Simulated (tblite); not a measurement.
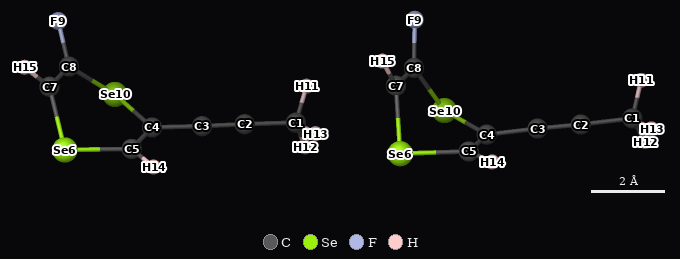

Two geometries of C7H5FSe2, drawn at one scale. One is the start of a relaxation, the other its converged end. The picture is a ball-and-stick view, seen from a free direction.

The calculation used GFN2-xTB geometry optimisation, gas phase in tblite. 

Which one is relaxed?

Answer. The left one is the relaxed one. Over 81 geometry steps the energy falls by 0.263 eV. The largest moves after the best rigid fit, 0.55 Å, are those of Se10 and H15. By element the largest moves are Se 0.55 Å, H 0.55 Å, F 0.47 Å, C 0.28 Å. Among the contacts that change: Se6–Se10 3.297 → 3.505 Å, Se6–C7 1.931 → 1.893 Å, C8–Se10 1.942 → 1.906 Å, C5–Se6 1.928 → 1.898 Å. Bond angles that change, for instance: C5–Se6–C7 89.9° → 98.3°, F9–C8–Se10 119.0° → 111.8°, C7–C8–Se10 120.1° → 127.2°. Cost: 3.7 s on 1 thread of Intel(R) Xeon(R) Processor @ 2.50GHz (shared host).
